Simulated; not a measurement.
# Sc on Mg(0001): change of the work function

How does Sc on the hcp site change the work function of Mg(0001) as the layer fills?

Program: an electronic-structure code. Level of theory: plane-wave DFT, PBE, built-in PAW. Results are calculated unless marked as measured.

## (1) The structure

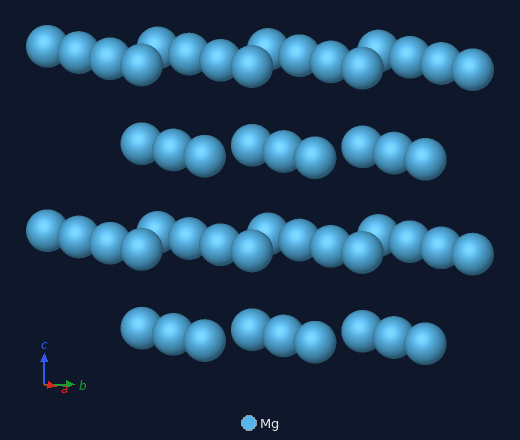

Start, viewed from the side, with the c axis up; magnesium blue. 3×3×1 cells are drawn. Some periodic images of atoms are drawn too.

The cell holds 4 atoms: 4 Mg. Cell: a = 3.210 Å, b = 3.210 Å, c = 25.820 Å, α = 90.0°, β = 90.0°, γ = 60.0°. Vacuum lies along c.

As a file:

```cif
data_structure
_symmetry_space_group_name_H-M 'P 1'
_symmetry_Int_Tables_number 1
_cell_length_a 3.2100
_cell_length_b 3.2100
_cell_length_c 25.8196
_cell_angle_alpha 90.000
_cell_angle_beta 90.000
_cell_angle_gamma 60.000
_cell_volume 230.40
loop_
_atom_site_label
_atom_site_type_symbol
_atom_site_fract_x
_atom_site_fract_y
_atom_site_fract_z
_atom_site_occupancy
Mg1 Mg 0.66667 0.66667 0.34857 1
Mg2 Mg 0.00000 0.00000 0.44952 1
Mg3 Mg 0.66667 0.66667 0.55048 1
Mg4 Mg 0.00000 0.00000 0.65143 1
```

## (2) The clean slab

The bare slab comes first, as the zero from which every change is counted. The two lowest layers are held at bulk places and the upper ones relax. The dipole correction removes the false field that a one-sided slab makes across the periodic vacuum, so each face gets a flat vacuum level of its own.

input.yaml reads:

```yaml
crystal:
  lattice:
    - [3.21, 0.0, 0.0]
    - [1.605, 2.7799415461, 0.0]
    - [0.0, 0.0, 25.81956]
  atoms:
    - { symbol: Mg, position: [0.6666666667, 0.6666666667, 0.3485729424] }
    - { symbol: Mg, position: [0.0, 0.0, 0.4495243141] }
    - { symbol: Mg, position: [0.6666666667, 0.6666666667, 0.5504756859] }
    - { symbol: Mg, position: [0.0, 0.0, 0.6514270576] }
kpoints:
  mp_grid: { grid: [11, 11, 1] }
hamiltonian:
  xc: pbe
scf:
  occupations: { method: fermi_dirac, width: 0.1 }
  convergence: { dr2_threshold: 1.0e-08 }
efield:
  axis: 3
  dipole_correction: true
  ramp_position: 0.97
  ramp_width: 0.06
relax:
  f_tol: 0.02
  max_steps: 60
  constraints: [{ sites: [0, 1] }]
output:
  write_potential: true
  write_density: true
  volumetric_format: npy
```

Command:

```
dft run input.yaml --threads 4 --pin off --max-ram 12288MiB --backend cpu --events-out ev --progress --plain --runs-dir out
```

Numbers of over 12 decimals in the logs are rounded to 6 here.

Log:

```text
Engine: dft, aarch64-unknown-linux-gnu
Pseudopotentials: kind: paw
Pseudopotential: Mg, paw, valence charge 10, recommended cutoff 420 eV (normal), Mg.paw
Functional definition: PBE
  parameter kappa = 0.804
  parameter beta = 0.066725
  exchange = pbe_x(kappa = kappa, mu = beta*pi^2/3)
  correlation = pbe_c(beta = beta)
Crystal: 4 atoms, lattice volume = 230.404 Å³
Basis set: ecut = 420 eV, 4575 PW (Γ), exchange–correlation on 48×48×360 points (8 copies of the dense FFT grid, shifted against one another)
Bands: 24, of which v1, the nominal top of the filled ones, is band 20 counted from 1 (19 counted from 0)
Symmetry: 6 space group operations
k-points: 16 of 121 (time reversal used)
Non-local potential: Mg, projectors of the file, l = 0: 3, l = 1: 2, l = 2: 1
PAW form: soft (Blöchl's): semilocal exchange-correlation on the pseudo side does not see the compensation charge
PAW one-centre angular grid: Mg, 110 points (default); XC on 64 Gauss nodes
Initial density: superposition of atomic densities (neutral atoms: chi_scale 0, normalization atom), corrected by the library's trained network
Initial wavefunctions: pseudopotential atomic-orbital guess
Functional: x = pbe(κ = 0.804, μ = 0.219515), c = pbe(β = 0.066725)
SCF iter   1: F=—  HF=-7694.615949 eV  |F-HF|=—  |Δ(HF+E_count)|=         —  Δρ=6.55e-4  dr2=4.75e-3  ethr=1.77e-3  p=0.000 e·Å  D=2.46e-14 V/Å  ΔV_dip=-0.00 eV  dr2_dipole=9.28e-9  V_vac-E_F(+/−)=3.80/3.80 eV  ⟨swp⟩=8.5  Hψ=2045  notcnv=0
efield: sawtooth ramp at fractional position 0.9700 (set: `efield.ramp_position`, or a place that a band, a saddle search or an elastic batch's reference lends), width 0.0600; the density the first Hamiltonian is built on has a dipole p = 0.000 e·Å; the dipole correction subtracts the counter field D = 2.46e-14 V/Å, which shifts the + side's vacuum level by -0.00 eV against the − side's; the planar-averaged density in the ramp window peaks in size at 1.5e-5 e/Å³
preconditioner: auto → LDOS  [metal: Δε(μ)=0.078 eV  Ē_g=4.542 eV  σ=0.100 eV  W_gap=0.19  n_scr=16 (ndim 8)  ℏωp=6.9 eV  f_vac=0.528  D(μ)=2.18/eV (n_scr^D=10)  β→1.0]
SCF iter   2: F=—  HF=-7694.616687 eV  |F-HF|=—  |Δ(HF+E_count)|=   7.37e-4  Δρ=3.08e-4  dr2=8.63e-4  ethr=1.19e-5  p=0.000 e·Å  D=3.43e-6 V/Å  ΔV_dip=-0.00 eV  dr2_dipole=8.61e-9  V_vac-E_F(+/−)=3.77/3.77 eV  ⟨swp⟩=2.1  Hψ=596  notcnv=0
SCF iter   3: F=—  HF=-7694.616610 eV  |F-HF|=—  |Δ(HF+E_count)|=   7.67e-5  Δρ=1.09e-4  dr2=6.61e-5  ethr=2.16e-6  p=0.000 e·Å  D=8.36e-7 V/Å  ΔV_dip=-0.00 eV  dr2_dipole=1.13e-10  V_vac-E_F(+/−)=3.75/3.75 eV  ⟨swp⟩=2.0  Hψ=448  notcnv=0
SCF iter   4: F=—  HF=-7694.616631 eV  |F-HF|=—  |Δ(HF+E_count)|=   2.14e-5  Δρ=2.19e-5  dr2=5.85e-6  ethr=1.65e-7  p=-0.000 e·Å  D=-1.21e-7 V/Å  ΔV_dip=0.00 eV  dr2_dipole=2.75e-14  V_vac-E_F(+/−)=3.74/3.74 eV  ⟨swp⟩=2.0  Hψ=456  notcnv=0
SCF iter   5: F=—  HF=-7694.616616 eV  |F-HF|=—  |Δ(HF+E_count)|=   1.58e-5  Δρ=5.23e-6  dr2=4.10e-7  ethr=1.46e-8  p=-0.000 e·Å  D=-1.22e-7 V/Å  ΔV_dip=0.00 eV  dr2_dipole=1.83e-11  V_vac-E_F(+/−)=3.74/3.74 eV  ⟨swp⟩=2.0  Hψ=434  notcnv=0
SCF iter   6: F=—  HF=-7694.616616 eV  |F-HF|=—  |Δ(HF+E_count)|=   1.83e-7  Δρ=1.52e-6  dr2=2.32e-8  ethr=1.03e-9  p=-0.000 e·Å  D=-1.61e-8 V/Å  ΔV_dip=0.00 eV  dr2_dipole=1.80e-15  V_vac-E_F(+/−)=3.74/3.74 eV  ⟨swp⟩=2.0  Hψ=447  notcnv=0
SCF iter   7: F=-7694.616616 eV  HF=-7694.616616 eV  |F-HF|=2.29e-10  |Δ(HF+E_count)|=   8.78e-9  Δρ=3.70e-7  dr2=7.76e-10  ethr=2.50e-11  p=0.000 e·Å  D=9.60e-9 V/Å  ΔV_dip=-0.00 eV  dr2_dipole=1.35e-15  V_vac-E_F(+/−)=3.74/3.74 eV  ⟨swp⟩=8.4  Hψ=2135  notcnv=0
SCF 1 converged in 7 iterations: F = -7694.616616 eV  dr2 = 7.76e-10
  greatest PAW one-centre occupation: 1.000 electrons in one spin orbital (limit 2), on the Mg atom at site 2 (counted from 0), in its partial waves of l = 0
relax step   1: F+E_penalty+E_count = -7694.61661582 eV  Δ(F+E_penalty+E_count) = +0.000e0 eV  max|allowed force component| = 4.036e-2 eV/Å  Δτ_max = 0.0000 Å  (7 SCF iters, accepted)
Initial density: handed on by an earlier stage of this run
Initial wavefunctions: those handed on with the density
iter 1 solved again at ethr=4.83e-6 eV; its pass at ethr=3.10e-3 eV (dr2=1.93e-3 eV) is discarded
SCF iter   1: F=—  HF=-7694.617100 eV  |F-HF|=—  |Δ(HF+E_count)|=         —  Δρ=2.10e-4  dr2=1.11e-3  ethr=4.83e-6  p=0.000 e·Å  D=1.65e-8 V/Å  ΔV_dip=-0.00 eV  dr2_dipole=1.53e-4  V_vac-E_F(+/−)=3.74/3.74 eV  ⟨swp⟩=2.9  Hψ=1357  notcnv=0
efield: sawtooth ramp at fractional position 0.9700 (set: `efield.ramp_position`, or a place that a band, a saddle search or an elastic batch's reference lends), width 0.0600; the density the first Hamiltonian is built on has a dipole p = 0.000 e·Å; the dipole correction subtracts the counter field D = 1.65e-8 V/Å, which shifts the + side's vacuum level by -0.00 eV against the − side's; the planar-averaged density in the ramp window peaks in size at 6.6e-7 e/Å³
preconditioner: auto → LDOS  [metal: Δε(μ)=0.085 eV  Ē_g=4.534 eV  σ=0.100 eV  W_gap=0.21  n_scr=16 (ndim 8)  ℏωp=6.9 eV  f_vac=0.535  D(μ)=2.17/eV (n_scr^D=10)  β→1.0]
SCF iter   2: F=—  HF=-7694.617037 eV  |F-HF|=—  |Δ(HF+E_count)|=   6.33e-5  Δρ=7.59e-5  dr2=4.51e-5  ethr=2.79e-6  p=0.000 e·Å  D=9.41e-5 V/Å  ΔV_dip=-0.00 eV  dr2_dipole=6.99e-6  V_vac-E_F(+/−)=3.74/3.74 eV  ⟨swp⟩=1.9  Hψ=415  notcnv=0
SCF iter   3: F=—  HF=-7694.617062 eV  |F-HF|=—  |Δ(HF+E_count)|=   2.52e-5  Δρ=2.56e-5  dr2=1.00e-5  ethr=1.13e-7  p=0.000 e·Å  D=6.01e-5 V/Å  ΔV_dip=-0.00 eV  dr2_dipole=4.12e-7  V_vac-E_F(+/−)=3.74/3.74 eV  ⟨swp⟩=2.0  Hψ=460  notcnv=0
SCF iter   4: F=—  HF=-7694.617064 eV  |F-HF|=—  |Δ(HF+E_count)|=   2.04e-6  Δρ=4.04e-6  dr2=6.36e-8  ethr=2.51e-8  p=0.000 e·Å  D=4.40e-5 V/Å  ΔV_dip=-0.00 eV  dr2_dipole=1.93e-11  V_vac-E_F(+/−)=3.74/3.74 eV  ⟨swp⟩=2.0  Hψ=436  notcnv=0
SCF iter   5: F=—  HF=-7694.617039 eV  |F-HF|=—  |Δ(HF+E_count)|=   2.53e-5  Δρ=9.40e-7  dr2=5.84e-9  ethr=2.50e-11  p=0.000 e·Å  D=2.81e-5 V/Å  ΔV_dip=-0.00 eV  dr2_dipole=7.26e-10  V_vac-E_F(+/−)=3.74/3.74 eV  ⟨swp⟩=9.8  Hψ=2294  notcnv=0
SCF iter   6: F=-7694.617039 eV  HF=-7694.617039 eV  |F-HF|=1.33e-10  |Δ(HF+E_count)|=   4.77e-9  Δρ=2.32e-7  dr2=1.99e-10  ethr=1.46e-11  p=0.000 e·Å  D=2.11e-5 V/Å  ΔV_dip=-0.00 eV  dr2_dipole=1.77e-11  V_vac-E_F(+/−)=3.74/3.74 eV  ⟨swp⟩=5.9  Hψ=2037  notcnv=0
SCF 2 converged in 6 iterations: F = -7694.617039 eV  dr2 = 1.99e-10
  greatest PAW one-centre occupation: 1.000 electrons in one spin orbital (limit 2), on the Mg atom at site 1 (counted from 0), in its partial waves of l = 0
relax step   2: F+E_penalty+E_count = -7694.61703858 eV  Δ(F+E_penalty+E_count) = -4.228e-4 eV  max|allowed force component| = 4.885e-3 eV/Å  Δτ_max = 0.0223 Å  (6 SCF iters, accepted)
NSCF: frozen V_eff on 16 k-points
the band table was solved once a step of the walk had ended and its energy, with any forces and stress, was formed, with the checks that follow a solve (2001 applications of the Hamiltonian). They found nothing against the state; the energy, forces and stress were not computed again (output.eigenvalues in the input reference)
WARN: The output density's exchange-correlation potential varies sharply where the density is thin. Do not read a vacuum level from v_tot or v_xc, or from such a field of the output density. On a cell that repeats whose density bears no net charge and no dipole along the vacuum's axis use v_es (v_loc + v_h of the components); under efield.dipole_correction with no amplitude use v_es + v_field, which holds any externa [...]
SCF converged after 6 iterations
Free energy (F): -7694.617039 eV
Harris-Foulkes:  -7694.617039 eV  (|F-HF|=1.33e-10)
Internal energy: -7694.548591 eV  (E = F + TS)
E sigma→0 (E₀):  -7694.582815 eV
Entropy (-TS):   -0.068447 eV (-17.112 meV/atom)
Fermi energy:    0.051746 eV
Dipole field:    D = 0.000016 V/Å  (p = 0.000020 e·Å, saw-weighted, corrected)
Work function:   Φ+ = 3.7399 eV   Φ− = 3.7403 eV
Levels:          The Fermi level and band energies are counted from a zero that moves with the ramp; work functions are not
--- Per-component energies (eV) ---
  E_band       = -1653.658232
  E_kinetic    = 297.629112
  E_local      = -32241.781260  (includes V_loc(G=0)·N_el)
  E_nonlocal   = 383.019245
  E_hartree    = 15083.176660
  E_xc         = -112.176668
  E_vxc        = -144.635939  (∫ρ·V_xc dr)
  E_paw        = -1170.624792  (= ΣΔE_a)
  E_vpaw       = -114.244113  (= ΣTr[D̂ρ^β])
  E_aug_tail   = -0.000015  (compensation charges beyond the density's cutoff)
  E_efield     = 0.000000  (sawtooth field / dipole correction)
  E_vefield    = 0.000006  (∫n·V_field dr)
  E_ewald      = 10066.209125
  E_smearing   = -0.068447  (= −TS)
  E_closure    = -0.000000  (closes the sum)
  Σ components = -7694.617039   (vs F -7694.617039, Δ=0.00e0)
--- Forces (eV/Å), atoms counted from 1 ---
  atom   1  Mg    -0.00000000     0.00000000    -0.00894661
  atom   2  Mg     0.00000000    -0.00000000     0.01116289
  atom   3  Mg    -0.00000000     0.00000000    -0.00488516
  atom   4  Mg     0.00000000    -0.00000000     0.00266766
  max |Σ_I F_I| component: 1.22e-6 eV/Å
--- Band table (eV; the first three rows and the last of 16) ---
  k-point 0: bands = [... 16 lower, -6.5057, -5.7031, -4.4229, -2.6644, -0.9124, 1.2835, 2.8496, 3.6920]
  k-point 1: bands = [... 16 lower, -6.3442, -5.5428, -4.2640, -2.5063, -0.7623, 1.4350, 3.0041, 3.8486]
  k-point 2: bands = [... 16 lower, -5.8618, -5.0635, -3.7891, -2.0349, -0.3119, 1.8822, 3.4604, 4.3131]
  k-point 15: bands = [... 16 lower, -0.7545, -0.7329, -0.0387, -0.0040, 0.8663, 1.1127, 1.2950, 2.1957]
--- Relaxed structure (2 steps of the walk, 2 accepted, 0 SCFs on fresh bases) ---
  F+E_penalty+E_count = -7694.61703858 eV   max|allowed force component| = 4.885e-3 eV/Å
  atoms:
    - { symbol: Mg, position: [0.666667, 0.666667, 0.348573] }
    - { symbol: Mg, position: [0.0, 0.0, 0.449524] }
    - { symbol: Mg, position: [0.666667, 0.666667, 0.549613] }
    - { symbol: Mg, position: [0, 0, 0.650761] }
```

Wall time 2.8 s (4 threads of Arm Neoverse V2, shared host); peak memory 0.47 GiB.

Step by step:

```csv
step,energy less that of the first step (eV),largest force component (eV/Å)
1,0.0000,0.0404
2,-0.0004,0.0049
```

The run keeps the 6 symmetry operations that it works with, so distortions that break them were not tested.

The atoms that moved most (Å):

```csv
atom,dx,dy,dz,length
Mg3,0.000,0.000,-0.022,0.022
Mg4,0.000,0.000,-0.017,0.017
```

Numbers from this step:

```
energy at zero smearing   : -7694.5828 eV
work function, upper face : 3.740 eV
dipole along the normal   : 2.02e-5 e·Å
```

Running mean over 2.60652 Å of the planar mean; the ramp of the sawtooth is left out. Table of electron's electrostatic potential energy less the Fermi level by z:

```csv
z (Å),electron's electrostatic potential energy less the Fermi level (eV)
4,3.74
5,3.72
6,3.59
7,2.56
8,-2.10
9,-4.00
10,-4.02
11,-4.01
12,-4.02
13,-4.11
14,-4.01
15,-3.99
16,-4.01
17,-3.90
18,-1.07
19,2.94
20,3.64
21,3.73
22,3.74
```

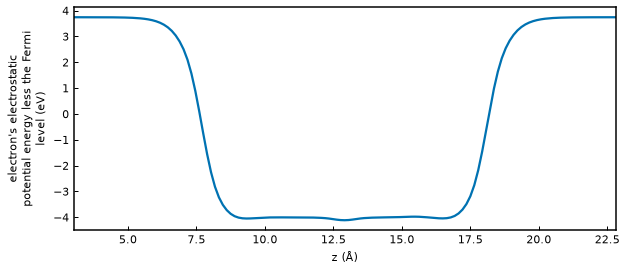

Electron's electrostatic potential energy less the Fermi level against z.

The relaxation took 2 steps and lowered the energy by 4.2e-4 eV; the largest force on the free atoms ends at 0.0049 eV/Å.

The work function of the upper face is 3.74 eV.

(Part 1 of 6 ends here.)

[Logs are printed without paths, hosts, clocks, repeated set-up lines and the standing remarks that a program may print on its own settings, such as how far it seeks lower states.]

[Hosts, paths, dates, database ids (printed as entryN), source tags and the programs' standing remarks are cut or masked in the printed files.]

[Maps of the electrostatic potential energy from the program leave out the sawtooth potential of an applied field or a dipole correction, so their vacuum need not be flat; planar profiles and work functions include it.]
